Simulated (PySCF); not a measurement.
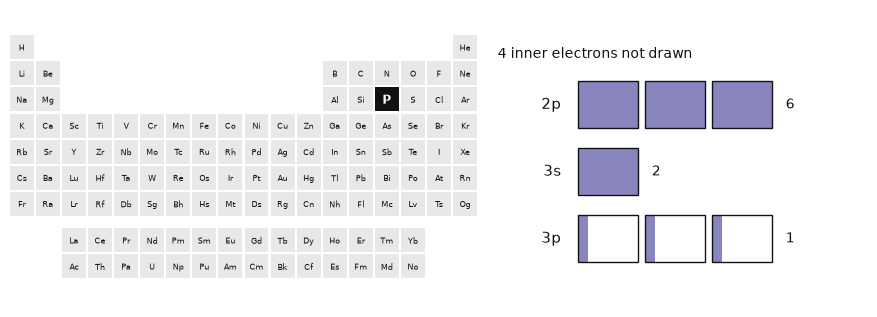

Figure 1. Left, the place of phosphorus in the periodic table; right, the outer shells of the nominal configuration: a box for each of the 2l + 1 orbitals, shaded by the share of the shell that is filled, with the electron count at the right.

# Atomic calculation, with input and output: P²⁺

System: P²⁺, configuration 1s2 2s2 2p6 3s2 3p1, multiplicity 2.
Method: unrestricted PBE, even-tempered 22s15p6d5f, spin-free X2C-1e, Gaussian nucleus (PySCF).

Input file:
```python
from pyscf import gto, scf, dft, mp, cc
mol = gto.M(atom="P 0 0 0", charge=2, spin=1, symmetry="D2h",
            basis=gto.etbs([(0, 22, 0.01, 2.5), (1, 15, 0.013, 2.5), (2, 6, 0.46, 2.7), (3, 5, 0.69, 2.7)]),
            nucmod="G")
mf = dft.UKS(mol, xc="PBE").sfx2c1e()
mf.irrep_nelec = {'Ag': (3, 3), 'B1u': (1, 1), 'B2u': (2, 1), 'B3u': (1, 1)}
mf.kernel()
```

The script is an equivalent of what the driver set up; the driver started from orbitals of its own, so the log can be shorter than this script's would be, and it computed the properties (radii, ⟨L²⟩, response) afterwards. It held the occupations shell by shell, which the script's counts by irreducible representation don't always enforce.

Hardware: 1 CPU thread, shared host.

Output (extracts):
```
damping factor = 0
level_shift factor = 0
DIIS = <class 'pyscf.scf.diis.CDIIS'>
diis_start_cycle = 1
diis_space = 10
diis_damp = 0
SCF conv_tol = 1e-09
SCF conv_tol_grad = None
number electrons alpha = 7  beta = 6
XC functionals = PBE
    J. P. Perdew, K. Burke, and M. Ernzerhof.,  Phys. Rev. Lett. 77, 3865 (1996)
    J. P. Perdew, K. Burke, and M. Ernzerhof.,  Phys. Rev. Lett. 78, 1396 (1997)
    J. P. Perdew, K. Burke, and M. Ernzerhof.,  Phys. Rev. Lett. 77, 3865 (1996)
    J. P. Perdew, K. Burke, and M. Ernzerhof.,  Phys. Rev. Lett. 78, 1396 (1997)
cycle= 1 E= -340.830010611651  delta_E= -0.0104  |g|= 0.0185  |ddm|= 0.177
cycle= 2 E= -340.830077102501  delta_E= -6.65e-05  |g|= 0.00751  |ddm|= 0.0129
cycle= 3 E= -340.830081945129  delta_E= -4.84e-06  |g|= 0.00094  |ddm|= 0.00172
cycle= 4 E= -340.830082216987  delta_E= -2.72e-07  |g|= 8.14e-05  |ddm|= 0.000687
cycle= 5 E= -340.830082221586  delta_E= -4.6e-09  |g|= 1.22e-05  |ddm|= 0.000122
cycle= 6 E= -340.830082221616  delta_E= -3.01e-11  |g|= 7.31e-07  |ddm|= 1.11e-05
converged SCF energy = -340.830082221616  <S^2> = 0.75343484  2S+1 = 2.0034319
```

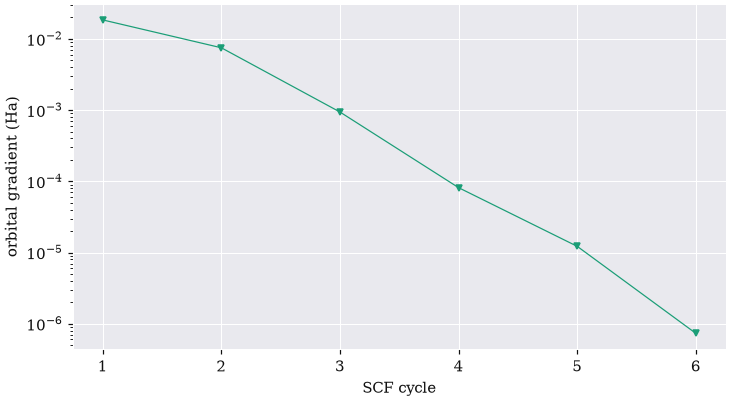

Figure 2. Convergence: orbital gradient against the SCF cycle. The residual falls at every step. It goes from 0.018 to 7.3×10⁻⁷ in 6 steps.

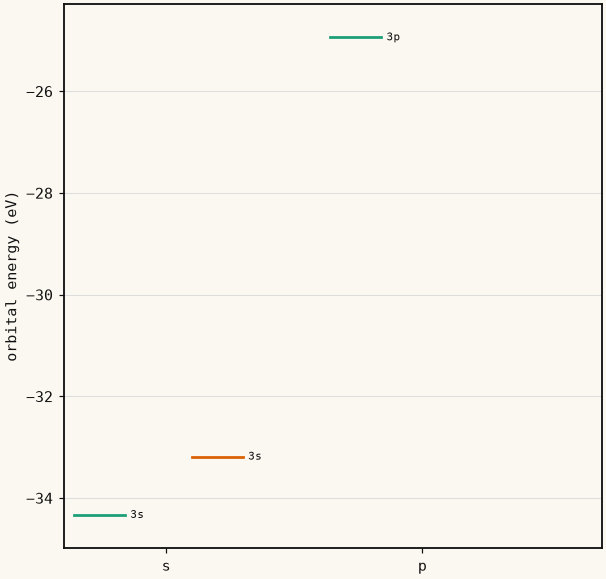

Figure 3. Orbital energies of the mean field, from the top down to −34.3 eV, by angular momentum, α spin at the left of each column and β at the right; ×n counts the orbitals under one label. The highest filled orbital is 3p α at −24.9 eV, the lowest empty one p α at −24.5 eV.

Summary:

- outcome: converged
- total energy: −340.830082 hartree
- ⟨S²⟩: 0.753
- ⟨L²⟩: 2.01
- SCF iterations: 6
- CPU time: 1.3 s (integrals apart)
